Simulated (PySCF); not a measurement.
**BNH₄: NMR shielding calculation**

- system: BNH₄
- method: GIAO PBE0/pcSseg-1 NMR shielding, non-relativistic, gas phase (PySCF 2.14.0)

The geometry comes from this level: GFN2-xTB. Figures and captions count atoms from 1; the log counts them from 0 in places.

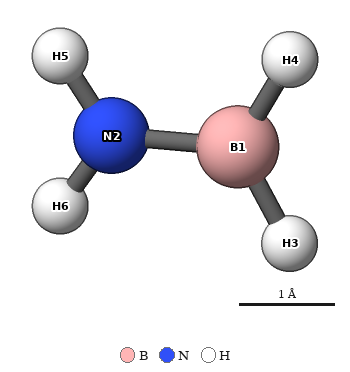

Figure 1. The structure as given in the input (ball-and-stick view, seen at a tilt; atoms are numbered from 1 in the order of the input). Bond lengths as drawn: B–H 1.17 Å, B–N 1.38 Å and H–N 1.01 Å.

### The input
```
{"job": {"kind": "nmr", "xc": "PBE0", "basis": "pcSseg-1"}, "charge": 0, "multiplicity": 1}
B     -0.685397     0.016930    -0.027292
N      0.690984    -0.015542     0.019634
H     -1.274815    -0.995338    -0.030452
H     -1.228285     1.054413    -0.062745
H      1.271231     0.806831     0.026393
H      1.229404    -0.865304     0.052888
```

The first line tells a small driver script what to run in PySCF; the rest is the geometry in Å.

Launch command:
```bash
OMP_NUM_THREADS=1 python <driver script> task.json out
```

### Output
```
coarse grid: 4632 points
cycle   1  E = -81.8881328944  dE =  9.537e-03  |g| = 3.150e-01  |ddm| = 1.862e+00
cycle   2  E = -81.8871695911  dE =  9.633e-04  |g| = 3.492e-01  |ddm| = 4.609e-01
cycle   3  E = -81.9127959966  dE = -2.563e-02  |g| = 5.682e-02  |ddm| = 2.189e-01
cycle   4  E = -81.9135939823  dE = -7.980e-04  |g| = 1.061e-02  |ddm| = 4.551e-02
cycle   5  E = -81.9136224971  dE = -2.851e-05  |g| = 1.077e-03  |ddm| = 8.174e-03
cycle   6  E = -81.9136228932  dE = -3.961e-07  |g| = 8.223e-05  |ddm| = 1.581e-03
final grid: 43688 points
cycle   7  E = -81.9210275340  dE = -1.442e-05  |g| = 5.638e-03  |ddm| = 1.373e-02
cycle   8  E = -81.9210222599  dE =  5.274e-06  |g| = 7.716e-03  |ddm| = 7.343e-03
cycle   9  E = -81.9210345019  dE = -1.224e-05  |g| = 6.311e-04  |ddm| = 4.153e-03
cycle  10  E = -81.9210346156  dE = -1.138e-07  |g| = 8.207e-05  |ddm| = 5.505e-04
cycle  11  E = -81.9210346173  dE = -1.668e-09  |g| = 7.968e-06  |ddm| = 7.118e-05
cycle  12  E = -81.9210346173  dE = -1.691e-11  |g| = 1.326e-06  |ddm| = 9.736e-06
```

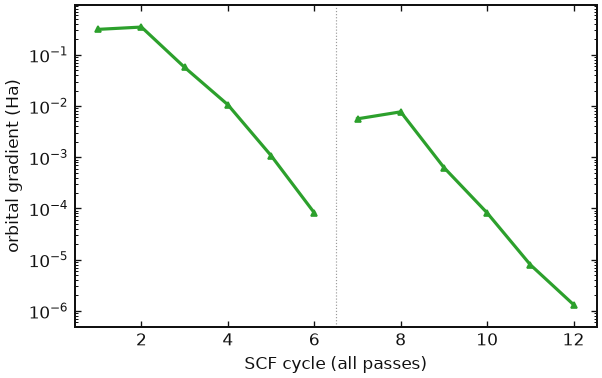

Figure 2. Convergence of the self-consistent field: orbital gradient against the SCF cycle. The dotted line marks the change from a coarse to the final integration grid. The first 6 cycles use a coarse grid, the final grid takes over at cycle 7, and the field converges after 12 cycles in all.

```
converged SCF energy = -81.9210346173

GIAO shielding tensors (ppm)
atom      isotropic    diamagn.    paramagn.     s11        s22        s33       span
  0 B       63.565     196.093    -132.528     26.532     37.422    126.741    100.210
  1 N      143.575     317.384    -173.808     29.718    178.061    222.947    193.229
  2 H       26.981      30.509      -3.528     25.190     27.628     28.125      2.934
  3 H       26.975      30.496      -3.521     25.194     27.632     28.099      2.905
  4 H       27.047      30.805      -3.758     23.212     24.482     33.447     10.235
  5 H       27.043      30.807      -3.764     23.201     24.494     33.435     10.235
```

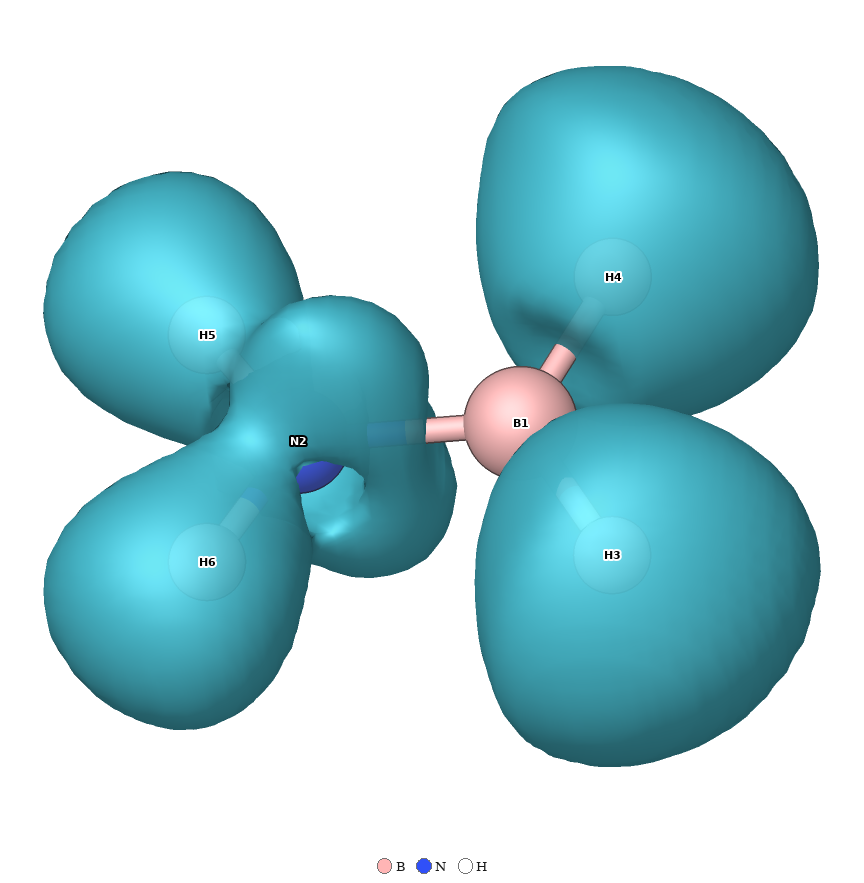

Figure 3. Isosurface of the ELF at 0.75 (cyan), seen at a tilt. Core shells and regions of very low density are left out. Along the contacts the grid gives the following. B–N (1.38 Å): the ELF peaks at about 0.95 between the atoms (a polar covalent bond).

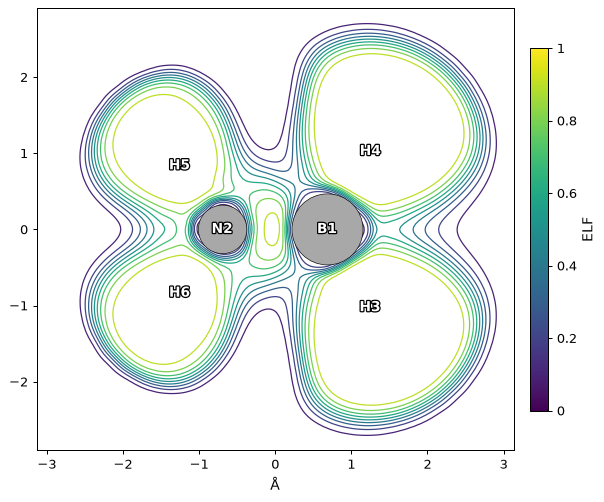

Figure 4. Electron localisation function on the molecular plane. Grey discs, where drawn, cover atomic cores. The section cuts through B, N and H sites. B–N (1.38 Å): the ELF peaks at about 0.95 between the atoms, which marks a shared but strongly polarised pair. N–H (1.01 Å): the ELF climbs to about 1 towards the hydrogen (a covalent bond by its length).

### Summary

- outcome: converged
- total energy: −81.921035 hartree
- HOMO: −8.69 eV
- LUMO: 0.44 eV
- dipole moment: 2.05 D
- isotropic shielding, B: 63.6 ppm
- isotropic shielding, N: 143.6 ppm
- isotropic shielding, H: 27.0 to 27.0 ppm
- hardware: 1 CPU thread, shared host
- wall time: 2.9 s
- peak memory: 0.28 GiB

Hardware: one thread of AMD EPYC 7B13. The machine was shared with other jobs.
